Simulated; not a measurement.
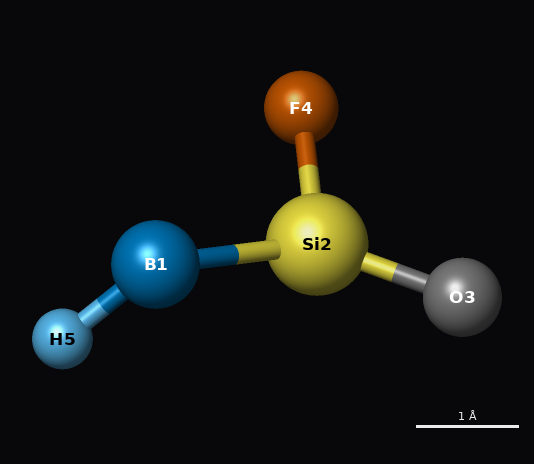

Numbered structure. The species has charge −1 and is a spin singlet. The geometry was computed by an optimisation with PBE0-D4/def2-TZVPD. No frequency run is at hand to confirm it as a minimum.

**Describe the coordination of atom 1.**

B1 has 2 neighbours (Si2 at 1.93, H5 at 1.21 Å); the arrangement is bent.

The PBE0-D4/def2-TZVPD run behind this (5 atoms in its input) took 36 s (wall time) on 2 threads of Arm Neoverse V1. The host was shared, so the time is rough. The program was a development build.
